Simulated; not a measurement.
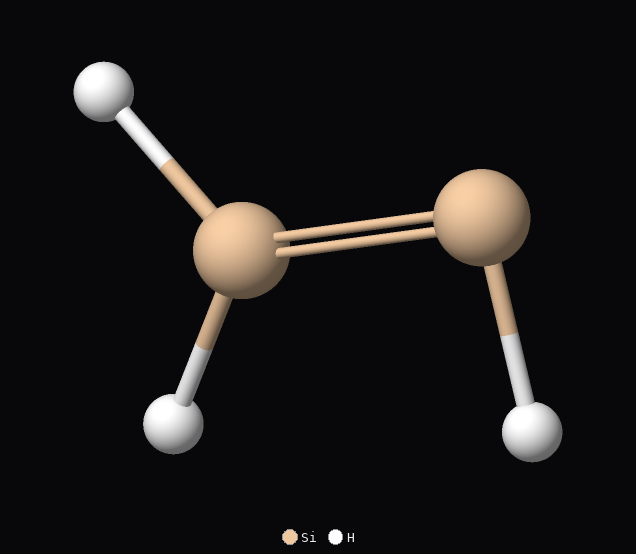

State: charge −1, singlet. Computed geometry: PBE0-D4/def2-TZVPD optimisation. No frequency run is at hand to confirm it as a minimum. Method: RHF-CCSD(T), frozen core/def2-TZVPPD.

Computed properties:

The species is Si2H3(-) (`[SiH-]=[SiH2]`).
- T1 diagnostic: 0.019

The CCSD(T)/def2-TZVPPD run behind this (5 atoms in its input) needed 6.5 s on 2 threads of Arm Neoverse V2. The host was shared, so the time is rough. The program was a development build.
